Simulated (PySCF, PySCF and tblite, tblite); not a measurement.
**C₆H₆O₂: conformers and averaged spectra**

Aim: find the conformers of C₆H₆O₂ (`C#CCC(=C)OC=O`), weigh them, and average their properties.

Computed with tblite 0.8.0 (tight binding) and PySCF 2.14.0 (DFT, with response routines of our own); each step states its level. Atoms count from 0 throughout.

### 1 The molecule as given

14 atoms, charge 0, multiplicity 1; geometry from: MMFF94s geometry.

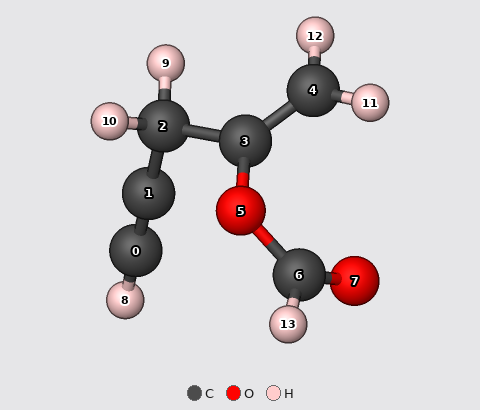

The starting geometry (carbon dark grey, oxygen red, hydrogen pink), atoms numbered.

### 2 GFN2-xTB relaxation, conformer 1

What the job is given:

```
{"job": {"xc": "GFN2-xTB", "basis": "xTB", "kind": "relax"}, "charge": 0, "multiplicity": 1}
C      0.101800    -2.586300     1.026300
C     -0.513600    -1.557900     0.822200
C     -1.239100    -0.317800     0.594600
C     -0.404100     0.671100    -0.191100
C     -0.704600     1.084900    -1.413500
O      0.676000     1.203300     0.540900
C      1.925400     1.001100     0.009800
O      2.236100     0.408500    -1.004700
H      0.637400    -3.491200     1.191700
H     -2.181400    -0.538400     0.057600
H     -1.542600     0.137100     1.544400
H     -0.092200     1.817900    -1.929200
H     -1.562300     0.694800    -1.952700
H      2.662500     1.472200     0.681400
```

On the command line:

```bash
$ OMP_NUM_THREADS=1 python ens_run.py task.json out
```

One launch serves the whole session.

Standard output:

```text
step      E/eV     max force
  0    -651.14060    2.200
  1    -651.14163    4.702
  2    -651.23722    1.515
  3    -651.23918    1.795
  4    -651.26090    0.217
  5    -651.26505    0.188
  6    -651.27158    0.350
  7    -651.27438    0.170
  8    -651.27576    0.103
  9    -651.27654    0.104
 10    -651.27715    0.087
 11    -651.27778    0.068
 12    -651.27869    0.090
 13    -651.27971    0.092
 14    -651.28068    0.094
 15    -651.28161    0.105
 16    -651.28269    0.094
 17    -651.28382    0.108
 18    -651.28473    0.099
 19    -651.28543    0.083
 20    -651.28614    0.094
 21    -651.28698    0.083
 22    -651.28774    0.070
 23    -651.28825    0.059
 24    -651.28870    0.069
 25    -651.28932    0.093
 26    -651.29009    0.105
 27    -651.29080    0.110
 28    -651.29125    0.077
 29    -651.29154    0.044
 30    -651.29184    0.045
 31    -651.29221    0.061
 32    -651.29260    0.080
 33    -651.29291    0.068
 34    -651.29314    0.058
 35    -651.29328    0.064
 36    -651.29339    0.027
 37    -651.29339    0.027
 38    -651.29343    0.032
 39    -651.29353    0.037
 40    -651.29358    0.099
 41    -651.29368    0.031
 42    -651.29376    0.035
 43    -651.29391    0.025
 44    -651.29397    0.038
 45    -651.29404    0.026
 46    -651.29411    0.021
 47    -651.29417    0.028
 48    -651.29427    0.028
 49    -651.29437    0.032
 50    -651.29448    0.028
 51    -651.29459    0.031
 52    -651.29473    0.033
 53    -651.29493    0.045
 54    -651.29522    0.058
 55    -651.29554    0.054
 56    -651.29587    0.047
 57    -651.29622    0.049
 58    -651.29668    0.056
 59    -651.29726    0.075
 60    -651.29783    0.069
 61    -651.29827    0.048
 62    -651.29858    0.041
 63    -651.29884    0.040
 64    -651.29909    0.036
 65    -651.29929    0.039
 66    -651.29940    0.053
 67    -651.29959    0.049
 68    -651.29975    0.042
 69    -651.30014    0.034
 70    -651.30028    0.037
 71    -651.30057    0.060
 72    -651.30078    0.052
 73    -651.30103    0.039
 74    -651.30119    0.039
 75    -651.30132    0.028
 76    -651.30141    0.021
 77    -651.30150    0.020
 78    -651.30157    0.022
 79    -651.30164    0.026
 80    -651.30172    0.031
 81    -651.30182    0.031
 82    -651.30184    0.117
 83    -651.30207    0.035
 84    -651.30219    0.037
 85    -651.30242    0.079
 86    -651.30256    0.040
 87    -651.30269    0.044
 88    -651.30287    0.108
 89    -651.30300    0.064
 90    -651.30306    0.035
 91    -651.30321    0.064
 92    -651.30332    0.036
 93    -651.30351    0.028
 94    -651.30357    0.028
 95    -651.30371    0.037
 96    -651.30379    0.023
 97    -651.30384    0.024
 98    -651.30389    0.026
 99    -651.30393    0.030
100    -651.30396    0.022
101    -651.30398    0.018
102    -651.30400    0.017
103    -651.30403    0.024
104    -651.30407    0.037
105    -651.30410    0.010
106    -651.30412    0.017
107    -651.30414    0.018
108    -651.30415    0.021
109    -651.30418    0.018
110    -651.30421    0.013
111    -651.30423    0.009
112    -651.30424    0.016
113    -651.30425    0.009
114    -651.30425    0.007
115    -651.30427    0.006
116    -651.30427    0.008
117    -651.30428    0.009
118    -651.30429    0.008
119    -651.30431    0.009
120    -651.30432    0.010
121    -651.30433    0.013
122    -651.30434    0.015
123    -651.30435    0.024
124    -651.30437    0.014
125    -651.30440    0.026
126    -651.30442    0.015
127    -651.30444    0.018
128    -651.30445    0.014
129    -651.30446    0.017
130    -651.30448    0.014
131    -651.30449    0.013
132    -651.30451    0.010
133    -651.30453    0.009
134    -651.30455    0.009
135    -651.30456    0.011
136    -651.30457    0.011
137    -651.30459    0.012
138    -651.30461    0.020
139    -651.30464    0.025
140    -651.30467    0.022
141    -651.30469    0.015
142    -651.30471    0.014
143    -651.30473    0.011
144    -651.30475    0.009
145    -651.30477    0.012
146    -651.30478    0.012
147    -651.30481    0.012
148    -651.30484    0.014
149    -651.30487    0.012
150    -651.30487    0.062
151    -651.30491    0.015
152    -651.30493    0.010
153    -651.30495    0.008
154    -651.30499    0.011
155    -651.30499    0.009
156    -651.30500    0.008
157    -651.30501    0.008
158    -651.30501    0.003
```

The energy fell by 0.164 eV, and the atoms moved 0.38 Å (root mean square).

**GFN2-xTB relaxation, conformer 2**

What the job is given:

```
{"job": {"xc": "GFN2-xTB", "basis": "xTB", "kind": "relax"}, "charge": 0, "multiplicity": 1}
C      3.101900     0.120700    -0.028800
C      1.929400     0.081800    -0.350400
C      0.525600     0.020900    -0.736700
C     -0.421700    -0.044100     0.440000
C     -0.204900    -0.771100     1.568000
O     -1.591600     0.755100     0.400000
C     -2.389900     0.601000    -0.694300
O     -2.226800    -0.150800    -1.634400
H      4.126300     0.162100     0.250800
H      0.295400     0.926100    -1.319600
H      0.340100    -0.838100    -1.397200
H     -0.913400    -0.753800     2.385900
H      0.671100    -1.392900     1.683800
H     -3.242200     1.282800    -0.589200
```

Standard output:

```text
step      E/eV     max force
  0    -651.11927    2.084
  1    -651.11947    4.798
  2    -651.21507    2.165
  3    -651.22397    1.437
  4    -651.25349    0.285
  5    -651.25782    0.298
  6    -651.26328    0.247
  7    -651.26642    0.135
  8    -651.26837    0.121
  9    -651.27005    0.113
 10    -651.27065    0.064
 11    -651.27098    0.062
 12    -651.27137    0.075
 13    -651.27194    0.107
 14    -651.27253    0.084
 15    -651.27298    0.057
 16    -651.27333    0.048
 17    -651.27369    0.082
 18    -651.27409    0.088
 19    -651.27444    0.053
 20    -651.27472    0.041
 21    -651.27499    0.057
 22    -651.27533    0.085
 23    -651.27573    0.088
 24    -651.27615    0.071
 25    -651.27656    0.068
 26    -651.27697    0.081
 27    -651.27739    0.079
 28    -651.27784    0.060
 29    -651.27833    0.067
 30    -651.27893    0.103
 31    -651.27960    0.117
 32    -651.28016    0.084
 33    -651.28059    0.048
 34    -651.28097    0.061
 35    -651.28138    0.088
 36    -651.28180    0.088
 37    -651.28214    0.052
 38    -651.28242    0.049
 39    -651.28277    0.081
 40    -651.28330    0.123
 41    -651.28396    0.130
 42    -651.28455    0.080
 43    -651.28499    0.050
 44    -651.28528    0.109
 45    -651.28561    0.086
 46    -651.28588    0.045
 47    -651.28618    0.036
 48    -651.28618    0.036
 49    -651.28627    0.029
 50    -651.28653    0.029
 51    -651.28663    0.032
 52    -651.28687    0.060
 53    -651.28700    0.158
 54    -651.28727    0.093
 55    -651.28761    0.099
 56    -651.28783    0.065
 57    -651.28799    0.032
 58    -651.28812    0.043
 59    -651.28825    0.041
 60    -651.28835    0.031
 61    -651.28845    0.037
 62    -651.28856    0.039
 63    -651.28871    0.051
 64    -651.28889    0.044
 65    -651.28910    0.045
 66    -651.28936    0.051
 67    -651.28962    0.052
 68    -651.28984    0.047
 69    -651.29001    0.032
 70    -651.29019    0.042
 71    -651.29039    0.047
 72    -651.29059    0.051
 73    -651.29074    0.036
 74    -651.29086    0.028
 75    -651.29098    0.040
 76    -651.29114    0.051
 77    -651.29131    0.043
 78    -651.29147    0.036
 79    -651.29163    0.036
 80    -651.29184    0.054
 81    -651.29209    0.069
 82    -651.29231    0.054
 83    -651.29247    0.029
 84    -651.29258    0.032
 85    -651.29269    0.037
 86    -651.29282    0.042
 87    -651.29301    0.038
 88    -651.29326    0.040
 89    -651.29359    0.052
 90    -651.29398    0.063
 91    -651.29436    0.060
 92    -651.29468    0.042
 93    -651.29497    0.049
 94    -651.29525    0.064
 95    -651.29550    0.040
 96    -651.29566    0.068
 97    -651.29579    0.035
 98    -651.29590    0.042
 99    -651.29609    0.046
100    -651.29618    0.038
101    -651.29626    0.027
102    -651.29632    0.026
103    -651.29642    0.035
104    -651.29657    0.041
105    -651.29676    0.040
106    -651.29693    0.034
107    -651.29704    0.025
108    -651.29712    0.027
109    -651.29718    0.023
110    -651.29724    0.016
111    -651.29727    0.013
112    -651.29729    0.011
113    -651.29730    0.009
114    -651.29732    0.009
115    -651.29732    0.009
116    -651.29733    0.006
117    -651.29734    0.010
118    -651.29735    0.008
119    -651.29735    0.008
120    -651.29735    0.006
121    -651.29736    0.006
122    -651.29736    0.008
123    -651.29737    0.007
124    -651.29737    0.003
```

Gain 0.178 eV; displacement 0.34 Å root mean square.

**GFN2-xTB relaxation, conformer 3**

What the job is given:

```
{"job": {"xc": "GFN2-xTB", "basis": "xTB", "kind": "relax"}, "charge": 0, "multiplicity": 1}
C      2.549600    -1.420400     0.211900
C      1.736300    -0.605400    -0.185900
C      0.775400     0.377600    -0.657200
C     -0.361400     0.551100     0.324400
C     -0.623900     1.684100     0.990800
O     -1.136900    -0.603600     0.627700
C     -1.906000    -1.054100    -0.402600
O     -2.035900    -0.569900    -1.508600
H      3.255700    -2.136100     0.560500
H      1.272900     1.338100    -0.812000
H      0.376700     0.077800    -1.640600
H     -1.432000     1.739400     1.709900
H     -0.046900     2.586600     0.819000
H     -2.424200    -1.965700    -0.059500
```

Standard output:

```text
step      E/eV     max force
  0    -651.13637    2.176
  1    -651.11219    5.490
  2    -651.23045    1.403
  3    -651.23409    1.443
  4    -651.25351    0.230
  5    -651.25708    0.204
  6    -651.26170    0.350
  7    -651.26411    0.161
  8    -651.26573    0.093
  9    -651.26677    0.098
 10    -651.26723    0.062
 11    -651.26762    0.065
 12    -651.26817    0.076
 13    -651.26882    0.095
 14    -651.26936    0.066
 15    -651.26973    0.045
 16    -651.27002    0.050
 17    -651.27033    0.065
 18    -651.27061    0.054
 19    -651.27084    0.036
 20    -651.27084    0.036
 21    -651.27094    0.033
 22    -651.27118    0.053
 23    -651.27125    0.050
 24    -651.27133    0.090
 25    -651.27152    0.064
 26    -651.27190    0.074
 27    -651.27211    0.046
 28    -651.27245    0.059
 29    -651.27276    0.063
 30    -651.27305    0.058
 31    -651.27337    0.053
 32    -651.27381    0.075
 33    -651.27444    0.094
 34    -651.27523    0.094
 35    -651.27604    0.072
 36    -651.27678    0.059
 37    -651.27750    0.072
 38    -651.27835    0.086
 39    -651.27942    0.090
 40    -651.28052    0.080
 41    -651.28114    0.128
 42    -651.28129    0.197
 43    -651.28190    0.067
 44    -651.28220    0.047
 45    -651.28264    0.076
 46    -651.28290    0.067
 47    -651.28308    0.037
 48    -651.28317    0.020
 49    -651.28323    0.018
 50    -651.28328    0.022
 51    -651.28335    0.022
 52    -651.28343    0.018
 53    -651.28351    0.021
 54    -651.28359    0.021
 55    -651.28367    0.032
 56    -651.28376    0.029
 57    -651.28386    0.039
 58    -651.28395    0.026
 59    -651.28402    0.022
 60    -651.28407    0.022
 61    -651.28412    0.031
 62    -651.28418    0.032
 63    -651.28425    0.029
 64    -651.28434    0.026
 65    -651.28446    0.028
 66    -651.28459    0.044
 67    -651.28473    0.051
 68    -651.28489    0.044
 69    -651.28507    0.033
 70    -651.28523    0.026
 71    -651.28533    0.021
 72    -651.28538    0.046
 73    -651.28542    0.017
 74    -651.28547    0.016
 75    -651.28553    0.013
 76    -651.28557    0.017
 77    -651.28561    0.015
 78    -651.28564    0.013
 79    -651.28568    0.014
 80    -651.28572    0.016
 81    -651.28577    0.017
 82    -651.28583    0.021
 83    -651.28592    0.025
 84    -651.28602    0.028
 85    -651.28615    0.037
 86    -651.28629    0.057
 87    -651.28641    0.076
 88    -651.28658    0.078
 89    -651.28675    0.050
 90    -651.28710    0.072
 91    -651.28727    0.066
 92    -651.28757    0.089
 93    -651.28793    0.041
 94    -651.28811    0.052
 95    -651.28830    0.036
 96    -651.28850    0.028
 97    -651.28862    0.025
 98    -651.28871    0.036
 99    -651.28882    0.040
100    -651.28897    0.039
101    -651.28912    0.029
102    -651.28925    0.028
103    -651.28934    0.023
104    -651.28941    0.021
105    -651.28948    0.023
106    -651.28953    0.019
107    -651.28956    0.018
108    -651.28958    0.010
109    -651.28959    0.007
110    -651.28960    0.006
111    -651.28960    0.006
112    -651.28961    0.005
113    -651.28961    0.003
```

The energy fell by 0.153 eV, and the atoms moved 0.31 Å (root mean square).

### 3 Shieldings, conformer 1: PBE0/pcSseg-1

What the job is given:

```
{"job": {"xc": "PBE0", "basis": "pcSseg-1", "kind": "nmr", "pop": true}, "charge": 0, "multiplicity": 1}
C     -0.172999    -2.710476     0.943422
C     -0.662778    -1.623765     0.845228
C     -1.215619    -0.288278     0.704110
C     -0.322703     0.541003    -0.184776
C     -0.573361     0.815908    -1.453443
O      0.789427     0.978608     0.533104
C      1.934450     1.330647    -0.029347
O      2.225538     1.348255    -1.186452
H      0.237604    -3.670876     1.038401
H     -2.216371    -0.350913     0.273652
H     -1.273841     0.177048     1.691928
H      0.090835     1.397542    -2.064792
H     -1.466654     0.439543    -1.918130
H      2.625793     1.615282     0.784930
```

Standard output:

```text
coarse grid: 12408 points
cycle   1  E = -381.8810725517  dE =  1.434e+00  |g| = 9.079e-01  |ddm| = 3.564e+00
cycle   2  E = -381.5048668996  dE =  3.762e-01  |g| = 1.664e+00  |ddm| = 1.635e+00
cycle   3  E = -382.0270646728  dE = -5.222e-01  |g| = 3.094e-01  |ddm| = 1.160e+00
cycle   4  E = -382.0445997001  dE = -1.754e-02  |g| = 9.282e-02  |ddm| = 2.579e-01
cycle   5  E = -382.0459060152  dE = -1.306e-03  |g| = 2.939e-02  |ddm| = 5.919e-02
cycle   6  E = -382.0460576126  dE = -1.516e-04  |g| = 1.251e-02  |ddm| = 2.629e-02
cycle   7  E = -382.0460940299  dE = -3.642e-05  |g| = 3.784e-03  |ddm| = 1.042e-02
cycle   8  E = -382.0460970551  dE = -3.025e-06  |g| = 9.612e-04  |ddm| = 3.099e-03
final grid: 121896 points
cycle   9  E = -382.1165330562  dE = -2.444e-05  |g| = 1.269e-02  |ddm| = 4.148e-02
cycle  10  E = -382.1164944973  dE =  3.856e-05  |g| = 1.940e-02  |ddm| = 1.855e-02
cycle  11  E = -382.1165618663  dE = -6.737e-05  |g| = 2.545e-03  |ddm| = 1.120e-02
cycle  12  E = -382.1165631324  dE = -1.266e-06  |g| = 6.210e-04  |ddm| = 1.823e-03
cycle  13  E = -382.1165632104  dE = -7.797e-08  |g| = 1.443e-04  |ddm| = 5.441e-04
cycle  14  E = -382.1165632144  dE = -4.037e-09  |g| = 7.060e-05  |ddm| = 1.597e-04
cycle  15  E = -382.1165632155  dE = -1.081e-09  |g| = 1.573e-05  |ddm| = 5.392e-05
cycle  16  E = -382.1165632155  dE = -4.388e-11  |g| = 7.729e-06  |ddm| = 1.465e-05
converged SCF energy = -382.1165632155

GIAO shielding tensors (ppm)
atom      isotropic    diamagn.    paramagn.     s11        s22        s33       span
  0 C      109.386     256.890    -147.504     35.399     42.339    250.419    215.020
  1 C      102.141     265.271    -163.131      2.473      8.918    295.030    292.557
  2 C      157.763     245.606     -87.844    144.369    152.900    176.019     31.651
  3 C       28.389     256.312    -227.923    -81.926     71.712     95.382    177.308
  4 C       76.821     256.869    -180.048    -25.501     95.866    160.098    185.600
  5 O       81.496     403.382    -321.886    -91.117    121.955    213.650    304.767
  6 C       23.797     245.672    -221.875    -84.240     72.041     83.590    167.830
  7 O     -120.951     401.582    -522.533   -441.843   -216.749    295.740    737.583
  8 H       30.162      34.221      -4.059     25.019     25.231     40.238     15.219
  9 H       28.758      28.292       0.465     24.591     27.878     33.805      9.214
 10 H       28.579      27.594       0.985     24.922     27.318     33.498      8.576
 11 H       25.448      31.791      -6.343     21.608     24.974     29.761      8.153
 12 H       26.419      31.784      -5.365     23.673     25.214     30.369      6.696
 13 H       23.444      26.403      -2.959     18.691     23.950     27.691      9.000
```

Wall time 18 s (1 thread of Intel Xeon 6975P-C, shared host).

In short: HOMO -7.58 eV, LUMO -0.62 eV; dipole 1.97 D.

Orbitals, density, ELF and potential are computed afterwards from the orbital file.

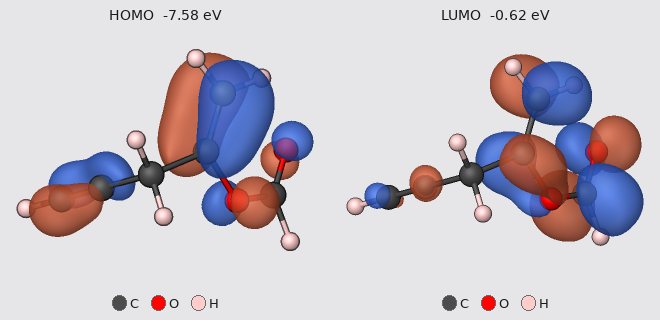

Frontier orbitals at PBE0/pcSseg-1; each surface holds 70 % of the orbital's density, blue and red mark the sign.

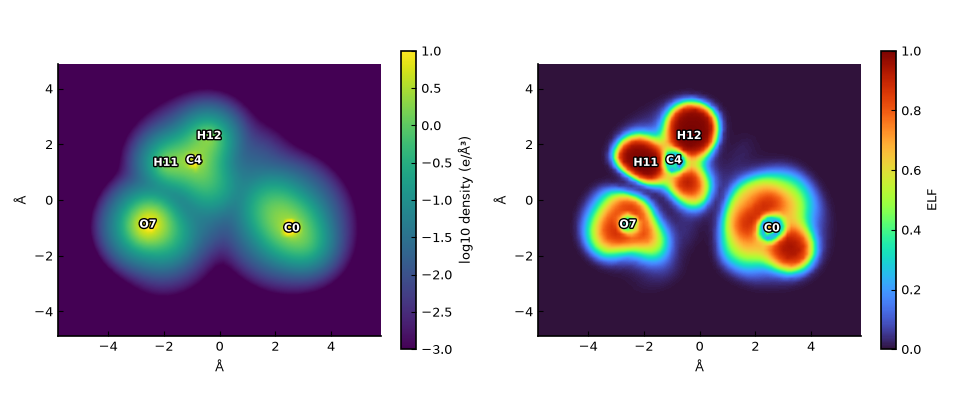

Density (left) and ELF (right) in a plane through or near 5 of the atoms.

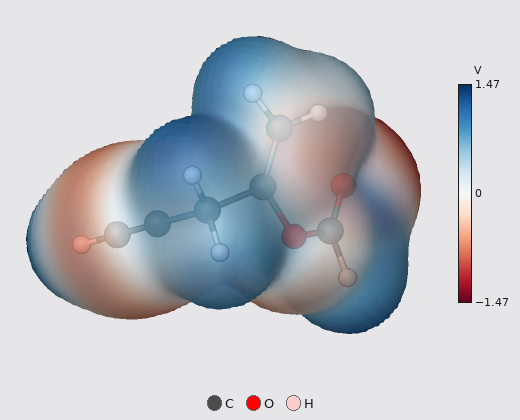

Electrostatic potential on the surface of density 0.002 e/bohr³; red is low, blue high. It runs from -1.47 V near O7 to 1.32 V near H8.

### 4 Shieldings, conformer 2: PBE0/pcSseg-1

What the job is given:

```
{"job": {"xc": "PBE0", "basis": "pcSseg-1", "kind": "nmr", "pop": false}, "charge": 0, "multiplicity": 1}
C      3.046942    -0.189331    -0.071170
C      1.894132     0.000566    -0.328065
C      0.509166     0.245672    -0.671738
C     -0.427667     0.006068     0.479316
C     -0.116345    -0.586654     1.619950
O     -1.730763     0.506150     0.342114
C     -2.413746     0.399822    -0.784592
O     -2.083163    -0.122844    -1.807016
H      4.056773    -0.359022     0.155785
H      0.400585     1.282340    -1.011137
H      0.226108    -0.401762    -1.509567
H     -0.847813    -0.717866     2.396599
H      0.879778    -0.946458     1.794890
H     -3.394665     0.882846    -0.627535
```

Standard output:

```text
coarse grid: 12408 points
cycle   1  E = -381.8816705811  dE =  1.435e+00  |g| = 9.147e-01  |ddm| = 3.706e+00
cycle   2  E = -381.5264235525  dE =  3.552e-01  |g| = 1.640e+00  |ddm| = 1.669e+00
cycle   3  E = -382.0295013236  dE = -5.031e-01  |g| = 2.987e-01  |ddm| = 1.151e+00
cycle   4  E = -382.0456196889  dE = -1.612e-02  |g| = 8.976e-02  |ddm| = 2.449e-01
cycle   5  E = -382.0468906241  dE = -1.271e-03  |g| = 2.189e-02  |ddm| = 5.617e-02
cycle   6  E = -382.0469974460  dE = -1.068e-04  |g| = 4.033e-03  |ddm| = 2.203e-02
cycle   7  E = -382.0470007547  dE = -3.309e-06  |g| = 1.382e-03  |ddm| = 4.444e-03
final grid: 121896 points
cycle   8  E = -382.1178208484  dE = -2.372e-05  |g| = 1.276e-02  |ddm| = 4.639e-02
cycle   9  E = -382.1177835101  dE =  3.734e-05  |g| = 1.936e-02  |ddm| = 1.927e-02
cycle  10  E = -382.1178500186  dE = -6.651e-05  |g| = 2.401e-03  |ddm| = 1.153e-02
cycle  11  E = -382.1178510913  dE = -1.073e-06  |g| = 5.283e-04  |ddm| = 1.713e-03
cycle  12  E = -382.1178511393  dE = -4.797e-08  |g| = 1.406e-04  |ddm| = 4.239e-04
cycle  13  E = -382.1178511431  dE = -3.807e-09  |g| = 5.107e-05  |ddm| = 1.400e-04
cycle  14  E = -382.1178511436  dE = -5.575e-10  |g| = 1.512e-05  |ddm| = 4.427e-05
converged SCF energy = -382.1178511436

GIAO shielding tensors (ppm)
atom      isotropic    diamagn.    paramagn.     s11        s22        s33       span
  0 C      107.385     258.281    -150.895     32.463     40.073    249.620    217.157
  1 C      103.121     258.348    -155.227      4.323      9.666    295.374    291.051
  2 C      160.255     251.916     -91.661    145.174    160.457    175.135     29.960
  3 C       23.918     258.945    -235.027    -89.090     68.637     92.207    181.297
  4 C       77.941     254.697    -176.756    -24.898     94.054    164.667    189.565
  5 O       71.529     400.920    -329.391    -70.534    106.276    178.846    249.380
  6 C       24.354     244.138    -219.784    -81.642     74.293     80.411    162.054
  7 O     -113.329     402.388    -515.717   -398.640   -225.362    284.013    682.653
  8 H       30.024      34.378      -4.354     24.890     25.085     40.096     15.205
  9 H       28.711      29.044      -0.334     23.308     29.450     33.374     10.066
 10 H       26.972      28.837      -1.865     20.366     27.310     33.239     12.874
 11 H       26.300      30.173      -3.873     23.523     24.959     30.419      6.895
 12 H       25.926      31.756      -5.830     23.256     24.388     30.133      6.877
 13 H       23.735      24.965      -1.230     19.235     23.806     28.165      8.929
```

Wall time 13 s (1 thread of Intel Xeon 6975P-C, shared host).

In short: HOMO -7.61 eV, LUMO -0.57 eV; dipole 1.56 D.

(Continued in part 2 of 2.)
